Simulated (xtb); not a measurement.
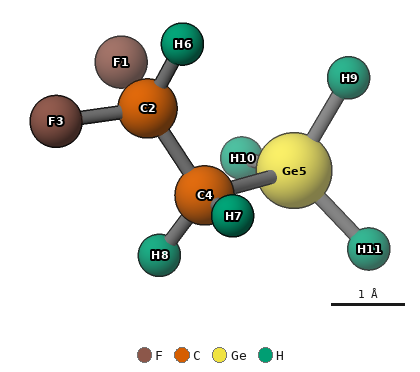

The starting structure (ball-and-stick view, seen at a tilt; atoms are numbered from 1 in the order of the input). Sticks mark near contacts. Bond lengths as drawn: C–C 1.45 Å, C–F 1.35 Å, C–Ge 2.04 Å, C–H 0.91 to 1.16 Å and Ge–H 1.46 to 1.51 Å.

**Geometry relaxation of C2H6F2Ge (part 1 of 3)**

C2H6F2Ge, computed with GFN2-xTB (xtb 6.7.1 later snapshot).

Log:
```
* xtb version 6.7.1
   ID    Z sym.   atoms
    1    9 F      1, 3
    2    6 C      2, 4
    3   32 Ge     5
    4    1 H      6-11

           -------------------------------------------------
          |                Calculation Setup                |
           -------------------------------------------------

          program call               : xtb --input input.inp -o normal --parallel 1 -- geom.xyz
          coordinate file            : geom.xyz
          omp threads                :                     1

           -------------------------------------------------
          |                 G F N 2 - x T B                 |
           -------------------------------------------------

      * Hamiltonian:
        H0-scaling (s, p, d)           1.850000    2.230000    2.230000
        zeta-weighting                 0.500000
      * Dispersion:
        s8                             2.700000
        a1                             0.520000
        a2                             5.000000
        s9                             5.000000
      * Repulsion:
        kExp                           1.500000    1.000000
        rExp                           1.000000
      * Coulomb:
        alpha                          2.000000
        third order                    shell-resolved
        anisotropic                    true
        a3                             3.000000
        a5                             4.000000
        cn-shift                       1.200000
        cn-exp                         4.000000
        max-rad                        5.000000

          ...................................................
          :                      SETUP                      :
          :.................................................:
          :  # basis functions                  32          :
          :  # atomic orbitals                  31          :
          :  # shells                           17          :
          :  # electrons                        32          :
          :  max. iterations                   250          :
          :  Hamiltonian                  GFN2-xTB          :
          :  restarted?                      false          :
          :  GBSA solvation                  false          :
          :  PC potential                    false          :
          :  electronic temp.          300.0000000     K    :
          :  accuracy                    1.0000000          :
          :  -> integral cutoff          0.2500000E+02      :
          :  -> integral neglect         0.1000000E-07      :
          :  -> SCF convergence          0.1000000E-05 Eh   :
          :  -> wf. convergence          0.1000000E-03 e    :
          :  Broyden damping             0.4000000          :
          :  net charge                          0          :
          :  unpaired electrons                  0          :
          ...................................................

 iter      E             dE          RMSdq      gap      omega  full diag
   1    -18.7031225 -0.187031E+02  0.491E+00    6.23       0.0  T
   2    -18.7606668 -0.575444E-01  0.744E+00    7.68       1.0  T
   3    -18.8106781 -0.500113E-01  0.554E+00    7.58       1.0  T
   4    -18.8184144 -0.773633E-02  0.214E+00    7.50       1.0  T
   5    -18.8322340 -0.138195E-01  0.314E-01    7.31       1.0  T
   6    -18.8324609 -0.226910E-03  0.134E-01    7.30       1.0  T
   7    -18.8324741 -0.132033E-04  0.296E-02    7.30       1.0  T
   8    -18.8324755 -0.145417E-05  0.176E-02    7.29       1.7  T
   9    -18.8324757 -0.197864E-06  0.339E-03    7.29       8.9  T
  10    -18.8324757 -0.101074E-07  0.312E-04    7.29      96.6  T
  11    -18.8324757 -0.880007E-11  0.130E-04    7.29     231.6  T

   *** convergence criteria satisfied after 11 iterations ***

         #    Occupation            Energy/Eh            Energy/eV
      -------------------------------------------------------------
         1        2.0000           -0.8425418             -22.9267
       ...           ...                  ...                  ...
        10        2.0000           -0.5023139             -13.6687
        11        2.0000           -0.4921828             -13.3930
        12        2.0000           -0.4851948             -13.2028
        13        2.0000           -0.4679600             -12.7338
        14        2.0000           -0.4557479             -12.4015
        15        2.0000           -0.4507748             -12.2662
        16        2.0000           -0.4379710             -11.9178 (HOMO)
        17                         -0.1698867              -4.6229 (LUMO)
        18                         -0.1238726              -3.3707
        19                         -0.1119530              -3.0464
        20                         -0.0925493              -2.5184
        21                         -0.0155777              -0.4239
       ...                                ...                  ...
        31                          1.2170806              33.1184
      -------------------------------------------------------------
                  HL-Gap            0.2680843 Eh            7.2949 eV
             Fermi-level           -0.3039288 Eh           -8.2703 eV

 SCC (total)                   0 d,  0 h,  0 min,  0.004 sec
 SCC setup                      ...        0 min,  0.000 sec (  1.484%)
 Dispersion                     ...        0 min,  0.000 sec (  0.869%)
 classical contributions        ...        0 min,  0.000 sec (  0.153%)
 integral evaluation            ...        0 min,  0.001 sec ( 14.876%)
 iterations                     ...        0 min,  0.002 sec ( 55.419%)
 molecular gradient             ...        0 min,  0.001 sec ( 25.567%)
 printout                       ...        0 min,  0.000 sec (  1.346%)

         :::::::::::::::::::::::::::::::::::::::::::::::::::::
         ::                     SUMMARY                     ::
         :::::::::::::::::::::::::::::::::::::::::::::::::::::
         :: total energy             -18.679593048393 Eh    ::
         :: gradient norm              0.313210796028 Eh/a0 ::
         :: HOMO-LUMO gap              7.294944779880 eV    ::
         ::.................................................::
         :: SCC energy               -18.832471486226 Eh    ::
         :: -> isotropic ES            0.029185657830 Eh    ::
         :: -> anisotropic ES          0.000465334610 Eh    ::
         :: -> anisotropic XC         -0.004517410591 Eh    ::
         :: -> dispersion             -0.005489790413 Eh    ::
         :: repulsion energy           0.152878437833 Eh    ::
         :: add. restraining           0.000000000000 Eh    ::
         :: total charge               0.000000000000 e     ::
         :::::::::::::::::::::::::::::::::::::::::::::::::::::

      -----------------------------------------------------------
     |                   =====================                   |
     |                        A N C O P T                        |
     |                   =====================                   |
     |               Approximate Normal Coordinate               |
     |                Rational Function Optimizer                |
      -----------------------------------------------------------

          ...................................................
          :                      SETUP                      :
          :.................................................:
          :   optimization level            normal          :
          :   max. optcycles                   200          :
          :   ANC micro-cycles                  20          :
          :   degrees of freedom                27          :
          :.................................................:
          :   RF solver                   davidson          :
          :   write xtbopt.log                true          :
          :   linear?                        false          :
          :   energy convergence         0.5000000E-05 Eh   :
          :   grad. convergence          0.1000000E-02 Eh/α :
          :   maximum RF displ.          1.0000000          :
          :   Hlow (freq-cutoff)         0.1000000E-01      :
          :   Hmax (freq-cutoff)         5.0000000          :
          :   S6 in model hess.         20.0000000          :
          ...................................................

generating ANC from exact Hessian ...
Using Lindh-Hessian (1995)
 Shifting diagonal of input Hessian by    8.5105704638033484E-003
 Lowest  eigenvalues of input Hessian
    0.000000    0.000000    0.000000    0.000000    0.000000    0.000000
    0.010000    0.011463    0.013135    0.016151    0.017659    0.021089
    0.027786    0.031647    0.040242    0.050821    0.082847    0.100027
 Highest eigenvalues
    0.645560    0.816691    1.023310    1.395780    1.571773    1.737543

........................................................................
.............................. CYCLE    1 ..............................
........................................................................

 iter      E             dE          RMSdq      gap      omega  full diag
   1    -18.8324757 -0.188325E+02  0.227E-05    7.29       0.0  T
   2    -18.8324757 -0.390799E-12  0.120E-05    7.29    2522.1  T
   3    -18.8324757 -0.312639E-12  0.904E-06    7.29    3336.5  T
     SCC iter.                  ...        0 min,  0.001 sec
     gradient                   ...        0 min,  0.001 sec
 * total energy  :   -18.6795930 Eh     change       -0.2875922E-10 Eh
   gradient norm :     0.3132109 Eh/α   predicted     0.0000000E+00 (-100.00%)
   displ. norm   :     0.2982910 α      lambda       -0.7065316E-01
   maximum displ.:     0.1296586 α      in ANC's #26, #16, #9, ...

........................................................................
.............................. CYCLE    2 ..............................
........................................................................

 iter      E             dE          RMSdq      gap      omega  full diag
   1    -18.8314313 -0.188314E+02  0.708E-01    8.02       0.0  T
   2    -18.8315997 -0.168365E-03  0.401E-01    8.04       1.0  T
   3    -18.8315426  0.570674E-04  0.245E-01    8.00       1.0  T
   4    -18.8316285 -0.859104E-04  0.866E-02    8.03       1.0  T
   5    -18.8316476 -0.191303E-04  0.147E-02    8.02       2.0  T
   6    -18.8316490 -0.138093E-05  0.605E-03    8.02       5.0  T
   7    -18.8316491 -0.616741E-07  0.884E-04    8.02      34.1  T
   8    -18.8316491 -0.487063E-09  0.199E-04    8.02     151.2  T
     SCC iter.                  ...        0 min,  0.001 sec
     gradient                   ...        0 min,  0.001 sec
 * total energy  :   -18.7195410 Eh     change       -0.3994793E-01 Eh
   gradient norm :     0.0783374 Eh/α   predicted    -0.3846985E-01 (  -3.70%)
   displ. norm   :     0.1751441 α      lambda       -0.8729805E-02
   maximum displ.:     0.0815728 α      in ANC's #9, #24, #3, ...

........................................................................
.............................. CYCLE    3 ..............................
........................................................................

 iter      E             dE          RMSdq      gap      omega  full diag
   1    -18.8351777 -0.188352E+02  0.446E-01    8.37       0.0  T
   2    -18.8352704 -0.927724E-04  0.279E-01    8.37       1.0  T
   3    -18.8352728 -0.233006E-05  0.831E-02    8.36       1.0  T
   4    -18.8352733 -0.572087E-06  0.629E-02    8.38       1.0  T
   5    -18.8352834 -0.100413E-04  0.835E-03    8.37       3.6  T
   6    -18.8352834  0.429054E-09  0.746E-03    8.37       4.0  T
   7    -18.8352835 -0.996214E-07  0.110E-03    8.37      27.3  T
   8    -18.8352835 -0.210404E-08  0.252E-04    8.37     119.8  T
   9    -18.8352835 -0.674660E-10  0.523E-05    8.37     576.9  T
     SCC iter.                  ...        0 min,  0.002 sec
     gradient                   ...        0 min,  0.001 sec
 * total energy  :   -18.7254402 Eh     change       -0.5899250E-02 Eh
   gradient norm :     0.0344934 Eh/α   predicted    -0.4498798E-02 ( -23.74%)
   displ. norm   :     0.1695352 α      lambda       -0.2741675E-02
   maximum displ.:     0.1201998 α      in ANC's #3, #24, #5, ...

........................................................................
.............................. CYCLE    4 ..............................
........................................................................

 iter      E             dE          RMSdq      gap      omega  full diag
   1    -18.8364152 -0.188364E+02  0.409E-01    8.46       0.0  T
   2    -18.8364797 -0.644758E-04  0.257E-01    8.46       1.0  T
   3    -18.8364841 -0.441926E-05  0.723E-02    8.45       1.0  T
   4    -18.8364845 -0.386711E-06  0.340E-02    8.46       1.0  T
   5    -18.8364884 -0.392476E-05  0.101E-02    8.45       3.0  T
   6    -18.8364888 -0.367805E-06  0.240E-03    8.46      12.5  T
   7    -18.8364888 -0.267100E-08  0.933E-04    8.46      32.3  T
   8    -18.8364888  0.497071E-09  0.668E-04    8.46      45.1  T
     SCC iter.                  ...        0 min,  0.001 sec
     gradient                   ...        0 min,  0.001 sec
 * total energy  :   -18.7267450 Eh     change       -0.1304745E-02 Eh
   gradient norm :     0.0111663 Eh/α   predicted    -0.1410236E-02 (   8.09%)
   displ. norm   :     0.0820766 α      lambda       -0.2697639E-03
   maximum displ.:     0.0510858 α      in ANC's #5, #4, #9, ...
```

Time and hardware: the xtb run behind this (11 atoms in its input) needed 0.05 s of wall time on one thread of Arm Neoverse V2. The command was `xtb --input input.inp -o normal --parallel 1 -- geom.xyz > xtb.out`. The host was shared with other jobs.
